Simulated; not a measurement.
# Li2SbMo3: one candidate of a structure search, part 2 of 4

Where does this trial cell of Li2SbMo3 go when cell and atoms are let free?

DFT PBE, scalar-relativistic, plane waves, PAW. The steps go on from the part before.

## Step 4: Relaxation on the finer mesh

The input, input.yaml:

```yaml
crystal:
  lattice:
    - [5.98086596, 0.0, 0.0]
    - [-2.99043298, 5.17958186, 0.0]
    - [0.0, 0.0, 3.23703341]
  atoms:
    - { symbol: Li, position: [0.33333333, 0.66666667, 0.0] }
    - { symbol: Li, position: [0.66666667, 0.33333333, 0.0] }
    - { symbol: Sb, position: [0.0, 0.0, 0.0] }
    - { symbol: Mo, position: [0.5, 0.0, 0.5] }
    - { symbol: Mo, position: [0.5, 0.5, 0.5] }
    - { symbol: Mo, position: [0.0, 0.5, 0.5] }
basis:
  ecutwfc: 420
kpoints:
  mp_grid: { grid: [6, 6, 12] }
hamiltonian:
  xc: pbe
scf:
  occupations: { method: gaussian, width: 0.1 }
output:
  forces: true
  stress: true
  eigenvalues: true
relax:
  adjacent_minimum: "off"
  f_tol: 0.01
  max_steps: 80
  cell: { stress_tol: 0.05 }
```

On the command line:

```sh
$ dft run input.yaml --threads 1 --pin off --max-ram 2560MiB --backend cpu --events-out ev --progress --plain --runs-dir out
```

Standard output:

```text
Warning: RAYON_NUM_THREADS=1 ignored (pool sized by the plan → 1); use --threads N
Engine: dft, x86_64-unknown-linux-gnu
Pseudopotentials: kind: paw
Pseudopotential: Li, paw, valence charge 3, recommended cutoff 420 eV (normal), Li.paw
Pseudopotential: Sb, paw, valence charge 15, recommended cutoff 420 eV (normal), Sb.paw
Pseudopotential: Mo, paw, valence charge 14, recommended cutoff 420 eV (normal), Mo.paw
Functional definition: PBE
  parameter kappa = 0.804
  parameter beta = 0.06672455060314922
  exchange = pbe_x(kappa = kappa, mu = beta*pi^2/3)
  correlation = pbe_c(beta = beta)
Crystal: 6 atoms, lattice volume = 100.278 Å³
Basis set: ecut = 420 eV, 1943 PW (Γ), exchange–correlation on 80×80×48 points (8 copies of the dense FFT grid, shifted against one another)
Bands: 38, of which v1, the nominal top of the filled ones, is band 32 counted from 1 (31 counted from 0)
Symmetry: 24 space group operations
Space group: P6/mmm (ITA 191), of the structure as read, at distance tolerance 4.6e-5 Å
k-points: 49 of 432
Non-local potential: Li, projectors of the file, l = 0: 3, l = 1: 2, l = 2: 1
Non-local potential: Sb, projectors of the file, l = 0: 2, l = 1: 2, l = 2: 2, l = 3: 2
Non-local potential: Mo, projectors of the file, l = 0: 3, l = 1: 2, l = 2: 2, l = 3: 1
PAW form: soft (Blöchl's): semilocal exchange-correlation on the pseudo side does not see the compensation charge
PAW one-centre angular grid: Li, 110 points (default); XC on 64 Gauss nodes
PAW one-centre angular grid: Sb, 590 points (default); XC on 64 Gauss nodes
PAW one-centre angular grid: Mo, 590 points (default); XC on 64 Gauss nodes
Initial density: superposition of atomic densities (neutral atoms: chi_scale 0, normalization atom), corrected by the library's trained network
Initial wavefunctions: pseudopotential atomic-orbital guess
Functional: x = pbe(κ = 0.804, μ = 0.2195149727645171), c = pbe(β = 0.06672455060314922)
SCF iter   1: F=—  HF=-21753.744693 eV  |F-HF|=—  |Δ(HF+E_count)|=         —  Δρ=1.06e-2  dr2=9.20e-2  ethr=1.77e-3  ⟨swp⟩=5.9  Hψ=6658  notcnv=0
preconditioner: auto → Kerker (q_TF=auto, 2.525 Å⁻¹)  [metal: Δε(μ)=0.006 eV  Ē_g=3.497 eV  σ=0.100 eV  W_gap=0.04  n_scr=32 (ndim 8)  ℏωp=18.5 eV  f_vac=0.000  D(μ)=7.59/eV (n_scr^D=74)]
SCF iter   2: F=—  HF=-21753.728014 eV  |F-HF|=—  |Δ(HF+E_count)|=   1.67e-2  Δρ=5.14e-3  dr2=2.46e-2  ethr=1.46e-4  ⟨swp⟩=1.0  Hψ=2254  notcnv=0
SCF iter   3: F=—  HF=-21753.722481 eV  |F-HF|=—  |Δ(HF+E_count)|=   5.53e-3  Δρ=8.80e-4  dr2=8.20e-4  ethr=3.91e-5  ⟨swp⟩=2.3  Hψ=2294  notcnv=0
SCF iter   4: F=—  HF=-21753.722318 eV  |F-HF|=—  |Δ(HF+E_count)|=   1.62e-4  Δρ=1.83e-4  dr2=3.56e-5  ethr=1.30e-6  ⟨swp⟩=2.4  Hψ=2719  notcnv=0
SCF iter   5: F=—  HF=-21753.722308 eV  |F-HF|=—  |Δ(HF+E_count)|=   1.05e-5  Δρ=5.14e-5  dr2=1.89e-6  ethr=5.65e-8  ⟨swp⟩=2.3  Hψ=2706  notcnv=0  defer=2
SCF iter   6: F=—  HF=-21753.722307 eV  |F-HF|=—  |Δ(HF+E_count)|=   3.91e-7  Δρ=1.34e-5  dr2=1.96e-7  ethr=3.00e-9  ⟨swp⟩=2.1  Hψ=2594  notcnv=0  defer=2
SCF iter   7: F=-21753.722307 eV  HF=-21753.722307 eV  |F-HF|=3.82e-9  |Δ(HF+E_count)|=   4.76e-9  Δρ=2.72e-6  dr2=7.69e-9  ethr=1.59e-10  ⟨swp⟩=6.8  Hψ=6682  notcnv=0
SCF 1 converged in 7 iterations: F = -21753.722307 eV  dr2 = 7.69e-9
relax step   1: F+E_penalty+E_count = -21753.72230745 eV  Δ(F+E_penalty+E_count) = +0.000e0 eV  max|allowed force component| = 7.710e-18 eV/Å  Δτ_max = 0.0000 Å  P = -2.641 GPa  Ω = 100.278 Å³  (7 SCF iters, dr2 threshold 1.00e-7 eV, accepted)
Crystal: 6 atoms, lattice volume = 97.259 Å³
Basis set: ecut = 420 eV, 1907 PW (Γ), exchange–correlation on 80×80×48 points (8 copies of the dense FFT grid, shifted against one another)
Initial density: handed on by an earlier stage of this run
Initial wavefunctions: those handed on with the density
iter 1 solved again at ethr=5.10e-5 eV; its pass at ethr=3.10e-3 eV (dr2=3.21e-2 eV) is discarded
SCF iter   1: F=—  HF=-21754.681086 eV  |F-HF|=—  |Δ(HF+E_count)|=         —  Δρ=6.43e-3  dr2=3.21e-2  ethr=5.10e-5  ⟨swp⟩=1.0  Hψ=9538  notcnv=0
preconditioner: auto → Kerker (q_TF=auto, 2.538 Å⁻¹)  [metal: Δε(μ)=0.001 eV  Ē_g=3.695 eV  σ=0.100 eV  W_gap=0.00  n_scr=32 (ndim 8)  ℏωp=18.8 eV  f_vac=0.000  D(μ)=8.16/eV (n_scr^D=100)]
SCF iter   2: F=—  HF=-21754.677612 eV  |F-HF|=—  |Δ(HF+E_count)|=   3.47e-3  Δρ=3.36e-3  dr2=9.82e-3  ethr=5.09e-5  ⟨swp⟩=1.0  Hψ=1863  notcnv=0
SCF iter   3: F=—  HF=-21754.677012 eV  |F-HF|=—  |Δ(HF+E_count)|=   6.00e-4  Δρ=7.25e-4  dr2=6.14e-4  ethr=1.56e-5  ⟨swp⟩=2.0  Hψ=2197  notcnv=0
SCF iter   4: F=—  HF=-21754.676963 eV  |F-HF|=—  |Δ(HF+E_count)|=   4.91e-5  Δρ=1.20e-4  dr2=1.91e-5  ethr=9.74e-7  ⟨swp⟩=2.0  Hψ=2409  notcnv=0
SCF iter   5: F=—  HF=-21754.676961 eV  |F-HF|=—  |Δ(HF+E_count)|=   1.73e-6  Δρ=2.81e-5  dr2=1.01e-6  ethr=3.03e-8  ⟨swp⟩=2.0  Hψ=2405  notcnv=0
SCF iter   6: F=-21754.676961 eV  HF=-21754.676961 eV  |F-HF|=3.14e-8  |Δ(HF+E_count)|=   1.81e-7  Δρ=7.19e-6  dr2=5.54e-8  ethr=9.52e-10  ⟨swp⟩=5.2  Hψ=7458  notcnv=0
SCF 2 converged in 6 iterations: F = -21754.676961 eV  dr2 = 5.54e-8
relax step   2: F+E_penalty+E_count = -21754.67696081 eV  Δ(F+E_penalty+E_count) = -9.547e-1 eV  max|allowed force component| = 3.161e-17 eV/Å  Δτ_max = 0.0000 Å  P = -1.108 GPa  Ω = 97.259 Å³  energy of the carried Pulay correction = +5.899e-4 eV  (6 SCF iters, dr2 threshold 6.00e-7 eV, accepted)
Crystal: 6 atoms, lattice volume = 94.602 Å³
Basis set: ecut = 420 eV, 1799 PW (Γ), exchange–correlation on 80×80×48 points (8 copies of the dense FFT grid, shifted against one another)
iter 1 solved again at ethr=7.36e-5 eV; its pass at ethr=3.10e-3 eV (dr2=4.64e-2 eV) is discarded
SCF iter   1: F=—  HF=-21755.541203 eV  |F-HF|=—  |Δ(HF+E_count)|=         —  Δρ=6.97e-3  dr2=4.66e-2  ethr=7.36e-5  ⟨swp⟩=1.1  Hψ=9744  notcnv=0
preconditioner: auto → Kerker (q_TF=auto, 2.550 Å⁻¹)  [metal: Δε(μ)=0.006 eV  Ē_g=3.946 eV  σ=0.100 eV  W_gap=0.03  n_scr=26 (ndim 8)  ℏωp=19.1 eV  f_vac=0.000  D(μ)=7.32/eV (n_scr^D=70)]
SCF iter   2: F=—  HF=-21755.533534 eV  |F-HF|=—  |Δ(HF+E_count)|=   7.67e-3  Δρ=3.44e-3  dr2=1.27e-2  ethr=7.36e-5  ⟨swp⟩=1.2  Hψ=1884  notcnv=0
SCF iter   3: F=—  HF=-21755.531664 eV  |F-HF|=—  |Δ(HF+E_count)|=   1.87e-3  Δρ=8.00e-4  dr2=8.09e-4  ethr=2.01e-5  ⟨swp⟩=2.0  Hψ=2303  notcnv=0
SCF iter   4: F=—  HF=-21755.531536 eV  |F-HF|=—  |Δ(HF+E_count)|=   1.27e-4  Δρ=1.50e-4  dr2=3.33e-5  ethr=1.28e-6  ⟨swp⟩=2.0  Hψ=2419  notcnv=0
SCF iter   5: F=—  HF=-21755.531590 eV  |F-HF|=—  |Δ(HF+E_count)|=   5.40e-5  Δρ=5.05e-5  dr2=3.09e-6  ethr=5.29e-8  ⟨swp⟩=2.0  Hψ=3212  notcnv=0
SCF iter   6: F=-21755.531589 eV  HF=-21755.531590 eV  |F-HF|=7.87e-8  |Δ(HF+E_count)|=   8.18e-7  Δρ=1.13e-5  dr2=1.59e-7  ethr=9.52e-10  ⟨swp⟩=6.1  Hψ=7897  notcnv=0
SCF 3 converged in 6 iterations: F = -21755.531589 eV  dr2 = 1.59e-7
relax step   3: F+E_penalty+E_count = -21755.53158946 eV  Δ(F+E_penalty+E_count) = -8.546e-1 eV  max|allowed force component| = 9.714e-17 eV/Å  Δτ_max = 0.0000 Å  P = +1.060 GPa  Ω = 94.602 Å³  energy of the carried Pulay correction = +1.126e-3 eV  (6 SCF iters, dr2 threshold 6.00e-7 eV, accepted)
[... from here on, the SCF cycles and remarks between the steps are left out ...]
relax step   4: F+E_penalty+E_count = -21756.13694124 eV  Δ(F+E_penalty+E_count) = -6.054e-1 eV  max|allowed force component| = 4.356e-17 eV/Å  Δτ_max = 0.0000 Å  P = +1.488 GPa  Ω = 94.384 Å³  energy of the carried Pulay correction = +1.193e-3 eV  (6 SCF iters, dr2 threshold 6.00e-7 eV, accepted)
relax step   5: F+E_penalty+E_count = -21756.64574760 eV  Δ(F+E_penalty+E_count) = -5.088e-1 eV  max|allowed force component| = 2.236e-17 eV/Å  Δτ_max = 0.0000 Å  P = +2.569 GPa  Ω = 93.901 Å³  energy of the carried Pulay correction = +1.312e-3 eV  (6 SCF iters, dr2 threshold 6.00e-7 eV, accepted)
relax step   6: F+E_penalty+E_count = -21756.99912743 eV  Δ(F+E_penalty+E_count) = -3.534e-1 eV  max|allowed force component| = 1.503e-17 eV/Å  Δτ_max = 0.0000 Å  P = +1.456 GPa  Ω = 95.165 Å³  energy of the carried Pulay correction = +1.090e-3 eV  (6 SCF iters, dr2 threshold 6.00e-7 eV, accepted)
relax step   7: F+E_penalty+E_count = -21757.20606415 eV  Δ(F+E_penalty+E_count) = -2.069e-1 eV  max|allowed force component| = 2.544e-17 eV/Å  Δτ_max = 0.0000 Å  P = +3.092 GPa  Ω = 94.355 Å³  energy of the carried Pulay correction = +1.273e-3 eV  (6 SCF iters, dr2 threshold 6.00e-7 eV, accepted)
relax step   8: F+E_penalty+E_count = -21757.23782086 eV  Δ(F+E_penalty+E_count) = -3.176e-2 eV  max|allowed force component| = 9.830e-18 eV/Å  Δτ_max = 0.0000 Å  P = +0.379 GPa  Ω = 96.324 Å³  energy of the carried Pulay correction = +9.046e-4 eV  (6 SCF iters, dr2 threshold 6.00e-7 eV, accepted)
relax step   9: F+E_penalty+E_count = -21757.23809520 eV  Δ(F+E_penalty+E_count) = -2.743e-4 eV  max|allowed force component| = 2.294e-17 eV/Å  Δτ_max = 0.0000 Å  P = -0.012 GPa  Ω = 96.611 Å³  energy of the carried Pulay correction = +8.504e-4 eV  (6 SCF iters, dr2 threshold 3.93e-7 eV, accepted)
relax step  10: F+E_penalty+E_count = -21757.50527870 eV  Δ(F+E_penalty+E_count) = -2.672e-1 eV  max|allowed force component| = 1.484e-17 eV/Å  Δτ_max = 0.0000 Å  P = +3.307 GPa  Ω = 96.611 Å³  stress off target by 9.44e0 GPa  SCF on the basis re-selected at this cell (its energy is not comparable with the rows above)  (8 SCF iters)
relax step  11: F+E_penalty+E_count = -21757.68198698 eV  Δ(F+E_penalty+E_count) = -1.767e-1 eV  max|allowed force component| = 5.397e-18 eV/Å  Δτ_max = 0.0000 Å  P = +2.078 GPa  Ω = 99.297 Å³  energy of the carried Pulay correction = -4.854e-4 eV  (6 SCF iters, dr2 threshold 6.00e-7 eV, accepted)
relax step  12: F+E_penalty+E_count = -21757.78312621 eV  Δ(F+E_penalty+E_count) = -1.011e-1 eV  max|allowed force component| = 4.626e-18 eV/Å  Δτ_max = 0.0000 Å  P = +1.215 GPa  Ω = 101.819 Å³  energy of the carried Pulay correction = -9.229e-4 eV  (6 SCF iters, dr2 threshold 6.00e-7 eV, accepted)
relax step  13: F+E_penalty+E_count = -21757.81674458 eV  Δ(F+E_penalty+E_count) = -3.362e-2 eV  max|allowed force component| = 3.566e-18 eV/Å  Δτ_max = 0.0000 Å  P = +0.246 GPa  Ω = 104.489 Å³  energy of the carried Pulay correction = -1.382e-3 eV  (6 SCF iters, dr2 threshold 6.00e-7 eV, accepted)
relax step  14: F+E_penalty+E_count = -21757.81734135 eV  Δ(F+E_penalty+E_count) = -5.968e-4 eV  max|allowed force component| = 5.927e-18 eV/Å  Δτ_max = 0.0000 Å  P = -0.009 GPa  Ω = 105.059 Å³  energy of the carried Pulay correction = -1.481e-3 eV  (6 SCF iters, dr2 threshold 4.48e-7 eV, accepted)
relax step  15: F+E_penalty+E_count = -21757.82074395 eV  Δ(F+E_penalty+E_count) = -3.403e-3 eV  max|allowed force component| = 5.903e-18 eV/Å  Δτ_max = 0.0000 Å  P = +0.048 GPa  Ω = 105.059 Å³  stress off target by 1.23e-1 GPa  SCF on the basis re-selected at this cell (its energy is not comparable with the rows above)  (6 SCF iters)
relax step  16: F+E_penalty+E_count = -21757.82078781 eV  Δ(F+E_penalty+E_count) = -4.386e-5 eV  max|allowed force component| = 1.012e-18 eV/Å  Δτ_max = 0.0000 Å  P = +0.007 GPa  Ω = 105.191 Å³  energy of the carried Pulay correction = -2.267e-5 eV  (6 SCF iters, dr2 threshold 3.78e-8 eV, accepted)
iter 1 solved again at ethr=9.63e-8 eV; its pass at ethr=3.10e-3 eV (dr2=6.07e-5 eV) is discarded
SCF iter   1: F=—  HF=-21757.820805 eV  |F-HF|=—  |Δ(HF+E_count)|=         —  Δρ=2.28e-5  dr2=1.40e-8  ethr=9.63e-8  ⟨swp⟩=3.8  Hψ=11680  notcnv=0
eigensolver tolerance schedule: the retry pair's looser diagonalisation over-reported the residual by 4323.77 of it (diagonalisation noise at 0.16 of the residual, at the tolerance the schedule requests for it); recorded, not acted on — ethr = c·dr2/N_el stays at c = 1.0e-1
preconditioner: auto → Kerker (q_TF=auto, 2.505 Å⁻¹)  [metal: Δε(μ)=0.038 eV  Ē_g=4.333 eV  σ=0.100 eV  W_gap=0.21  n_scr=26 (ndim 8)  ℏωp=18.1 eV  f_vac=0.000  D(μ)=6.55/eV (n_scr^D=70)]
SCF iter   2: F=—  HF=-21757.820809 eV  |F-HF|=—  |Δ(HF+E_count)|=   3.54e-6  Δρ=1.16e-5  dr2=3.27e-9  ethr=2.23e-11  ⟨swp⟩=3.0  Hψ=4065  notcnv=0
SCF iter   3: F=—  HF=-21757.820810 eV  |F-HF|=—  |Δ(HF+E_count)|=   7.65e-7  Δρ=1.15e-6  dr2=8.76e-11  ethr=5.18e-12  ⟨swp⟩=1.0  Hψ=1864  notcnv=0
iter 4 did not close the SCF: its close was put off for the readings that it lacked (scf_convergence_deferred on its scf_iter line)
SCF iter   4: F=-21757.820810 eV  HF=-21757.820810 eV  |F-HF|=3.27e-11  |Δ(HF+E_count)|=   7.27e-9  Δρ=1.65e-7  dr2=1.53e-11  ethr=1.00e-12  ⟨swp⟩=1.0  Hψ=1862  notcnv=0
iter 5 did not close the SCF: its close was put off for the readings that it lacked (scf_convergence_deferred on its scf_iter line)
SCF iter   5: F=-21757.820810 eV  HF=-21757.820810 eV  |F-HF|=3.64e-12  |Δ(HF+E_count)|=  4.37e-11  Δρ=5.08e-8  dr2=2.63e-12  ethr=1.00e-12  ⟨swp⟩=1.0  Hψ=1862  notcnv=0
iter 6 did not close the SCF: its close was put off for the readings that it lacked (scf_convergence_deferred on its scf_iter line)
SCF iter   6: F=-21757.820810 eV  HF=-21757.820810 eV  |F-HF|=3.64e-12  |Δ(HF+E_count)|=    0.00e0  Δρ=1.15e-8  dr2=2.25e-13  ethr=1.00e-12  ⟨swp⟩=1.0  Hψ=1862  notcnv=0
iter 7 did not close the SCF: its close was put off for the readings that it lacked (scf_convergence_deferred on its scf_iter line)
SCF iter   7: F=-21757.820810 eV  HF=-21757.820810 eV  |F-HF|=3.64e-12  |Δ(HF+E_count)|=  3.64e-12  Δρ=4.22e-9  dr2=3.63e-14  ethr=1.00e-12  ⟨swp⟩=1.0  Hψ=1862  notcnv=0
SCF iter   8: F=-21757.820810 eV  HF=-21757.820810 eV  |F-HF|=0.00e0  |Δ(HF+E_count)|=  3.64e-12  Δρ=2.26e-9  dr2=4.99e-15  ethr=1.00e-12  ⟨swp⟩=1.0  Hψ=3922  notcnv=0
SCF 17 converged in 8 iterations: F = -21757.820810 eV  dr2 = 4.99e-15
relax step  17: F+E_penalty+E_count = -21757.82080972 eV  Δ(F+E_penalty+E_count) = -2.191e-5 eV  max|allowed force component| = 5.060e-19 eV/Å  Δτ_max = 0.0000 Å  P = +0.006 GPa  Ω = 105.191 Å³  stress off target by 1.81e-2 GPa  SCF on the basis re-selected at this cell (its energy is not comparable with the rows above)  (8 SCF iters)
basis re-selected at this cell: Δ(F+E_penalty+E_count) = -2.191e-5 eV, ΔP = -0.000 GPa vs the last step (what re-selecting the basis moved, of the pressure what is left beyond the Pulay correction that the steps carried, after the strain that the cell walked since its last selection, with what the two solves' SCF thresholds leave and, on support functions, any second-order correction that the steps lacked; it is no measure of the basis error at this ecutwfc). This SCF's stress stands 1.81e-2 GPa from its target on what of the cell is left free (relax.cell.stress_tol is 5.00e-2 GPa) and its largest allowed force component is 5.06e-19 eV/Å (relax.f_tol is 1.00e-2 eV/Å): within both
SCF converged after 8 iterations
Free energy (F): -21757.820810 eV
Harris-Foulkes:  -21757.820810 eV  (|F-HF|=0.00e0)
Internal energy: -21757.788082 eV  (E = F + TS)
E sigma→0 (E₀):  -21757.804446 eV
Entropy (-TS):   -0.032728 eV (-5.455 meV/atom)
Fermi energy:    12.638343 eV
--- Per-component energies (eV) ---
  E_band       = -732.859885
  E_kinetic    = 1579.110865
  E_local      = -5355.256875  (includes V_loc(G=0)·N_el)
  E_nonlocal   = 733.709386
  E_hartree    = 2037.050463
  E_xc         = -707.938515
  E_vxc        = -807.722697  (∫ρ·V_xc dr)
  E_paw        = -14224.822333  (= ΣΔE_a)
  E_vpaw       = -956.801624  (= ΣTr[D̂ρ^β])
  E_aug_tail   = 0.000137  (compensation charges beyond the density's cutoff)
  E_ewald      = -5819.641209
  E_smearing   = -0.032728  (= −TS)
  E_closure    = 0.000000  (closes the sum)
  Σ components = -21757.820810   (vs F -21757.820810, Δ=0.00e0)
--- Forces (eV/Å), atoms counted from 1 ---
  atom   1  Li    -0.00000000    -0.00000000     0.00000000
  atom   2  Li    -0.00000000    -0.00000000     0.00000000
  atom   3  Sb    -0.00000000     0.00000000     0.00000000
  atom   4  Mo     0.00000000     0.00000000     0.00000000
  atom   5  Mo     0.00000000    -0.00000000     0.00000000
  atom   6  Mo    -0.00000000    -0.00000000     0.00000000
  max |Σ_I F_I| component: 1.30e-18 eV/Å
--- Stress (GPa, compression-positive) ---
        0.000546      -0.000000      -0.000000
       -0.000000       0.000546       0.000000
       -0.000000       0.000000       0.018057
  P = ⅓ Tr σ = 0.0064 GPa (0.064 kbar)
--- Band table (eV; the first three rows and the last of 49) ---
  k-point 0: bands = ["-48.0933", "-47.6967", "-47.6967", "-32.7365", "-32.7195", "-23.4521", "-22.5397", "-22.5397", "-22.1705", "-21.8280", "-21.8280", "-21.3280", "-21.0465", "-21.0465", "-16.5460", "-16.5322", "-16.5322", "-16.5311", "-16.5311", "2.8132", "7.4489", "8.7541", "9.5017", "9.5017", "9.7721", "10.7525", "10.8655", "10.8655", "10.9032", "10.9032", "11.5850", "11.8967", "11.8967", "15.1204", "15.2752", "15.2752", "15.7423", "15.7423"]
  k-point 1: bands = ["-48.0933", "-47.6967", "-47.6967", "-32.7366", "-32.7194", "-23.4522", "-22.5397", "-22.5397", "-22.1704", "-21.8281", "-21.8281", "-21.3280", "-21.0465", "-21.0465", "-16.5459", "-16.5321", "-16.5321", "-16.5311", "-16.5311", "2.8419", "7.4448", "8.7610", "9.5050", "9.5050", "9.5672", "10.4083", "10.4083", "10.5347", "11.4313", "11.4313", "11.9564", "11.9564", "12.0481", "15.1167", "15.2747", "15.2747", "15.7392", "15.7392"]
  k-point 2: bands = ["-48.0933", "-47.6967", "-47.6967", "-32.7368", "-32.7194", "-23.4525", "-22.5397", "-22.5397", "-22.1702", "-21.8284", "-21.8284", "-21.3280", "-21.0465", "-21.0465", "-16.5457", "-16.5320", "-16.5320", "-16.5310", "-16.5310", "2.9235", "7.4317", "8.7801", "9.0285", "9.5137", "9.5137", "10.0109", "10.0109", "10.4439", "12.0381", "12.0381", "12.1354", "12.1354", "12.7718", "15.1068", "15.2726", "15.2726", "15.7318", "15.7318"]
  k-point 48: bands = ["-47.8986", "-47.8986", "-47.6973", "-32.7284", "-32.7284", "-22.5660", "-22.5660", "-22.2564", "-22.0017", "-22.0017", "-21.8306", "-21.6862", "-21.6862", "-21.3748", "-16.5449", "-16.5322", "-16.5322", "-16.5304", "-16.5304", "3.3779", "9.1295", "9.1295", "9.3170", "10.4031", "10.4031", "10.6477", "10.8112", "10.8112", "11.3697", "11.3697", "11.7981", "11.7981", "12.2921", "13.4521", "14.0848", "14.0848", "14.5605", "14.5651"]
--- Relaxed structure (14 steps of the walk, 14 accepted, 3 SCFs on fresh bases) ---
  F+E_penalty+E_count = -21757.82080972 eV   max|allowed force component| = 5.060e-19 eV/Å   (the final SCF, on the basis selected at the relaxed cell)
  cell:  # Å, volume = 105.1909 Å³
    - [5.050202839797476, 2.1510885272588662e-32, -3.493025123718882e-17]
    - [-2.525101419898738, 4.373603953528927, 1.7465125618594403e-17]
    - [-1.8905354343124343e-17, -3.041632042451543e-33, 4.762443423639261]
  atoms:
    - { symbol: Li, position: [0.33333333333333337, 0.6666666666666667, -3.871460434057706e-34] }
    - { symbol: Li, position: [0.6666666666666667, 0.33333333333333337, -7.703719777548943e-34] }
    - { symbol: Sb, position: [9.863043465983184e-35, 1.407277663988918e-35, -1.652687730855288e-36] }
    - { symbol: Mo, position: [0.5, -3.0082173918294914e-35, 0.5] }
    - { symbol: Mo, position: [0.5, 0.5, 0.5] }
    - { symbol: Mo, position: [1.8717420807480373e-18, 0.5, 0.5] }
```

Run time: 1.8 min. Hardware: 1 thread of Intel Xeon Platinum 8488C (Sapphire Rapids), shared host; peak memory 0.52 GiB.

Step by step:

```
step  energy from step 1 (eV/cell)  largest force component (eV/Å)  pressure (GPa)  volume (Å³)
   1                        0.0000                          0.0000           -2.64       100.28
   2                       -0.9547                          0.0000           -1.11        97.26
   3                       -1.8093                          0.0000            1.06        94.60
   4                       -2.4146                          0.0000            1.49        94.38
   5                       -2.9234                          0.0000            2.57        93.90
   6                       -3.2768                          0.0000            1.46        95.16
   7                       -3.4838                          0.0000            3.09        94.35
   8                       -3.5155                          0.0000            0.38        96.32
   9                       -3.5158                          0.0000           -0.01        96.61
  10                       -3.7830                          0.0000            3.31        96.61
  11                       -3.9597                          0.0000            2.08        99.30
  12                       -4.0608                          0.0000            1.22       101.82
  13                       -4.0944                          0.0000            0.25       104.49
  14                       -4.0950                          0.0000           -0.01       105.06
  15                       -4.0984                          0.0000            0.05       105.06
  16                       -4.0985                          0.0000            0.01       105.19
  17                       -4.0985                          0.0000            0.01       105.19
```

Step 1 is the start. Steps 10, 15, 17 each repeat the geometry before them on a plane-wave basis chosen anew, so the energy can jump there without any move.

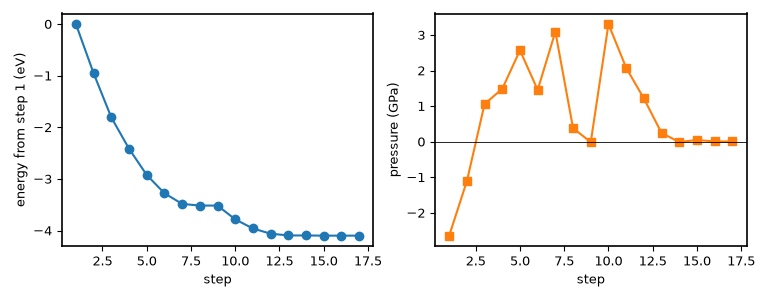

Energy and pressure along the relaxation.

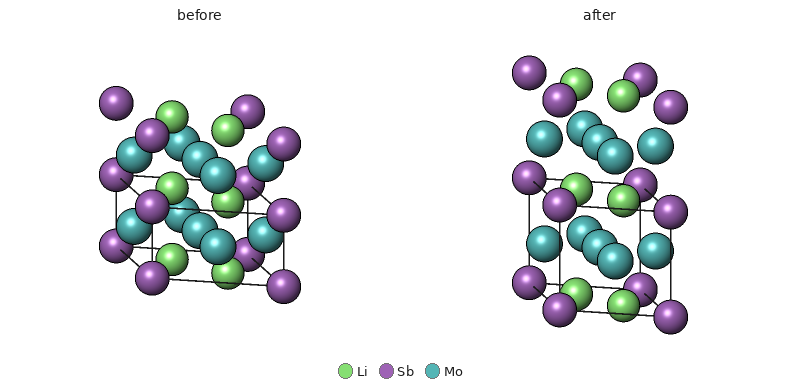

The structure before (left) and after (right) the relaxation, drawn at the same scale.

|  | before | after | change |
| --- | --- | --- | --- |
| a (Å) | 5.981 | 5.050 | -15.6 % |
| b (Å) | 5.981 | 5.050 | -15.6 % |
| c (Å) | 3.237 | 4.762 | +47.1 % |
| volume (Å³/atom) | 16.71 | 17.53 | +4.9 % |
| shortest distance (Å) | 2.367 | 2.525 | +6.7 % |
| space group (0.01 Å) | P6/mmm | P6/mmm | same |

Forces and stress were held to the start's 24 operations: a distortion of lower symmetry was not tested.

[end of part 2 of 4]
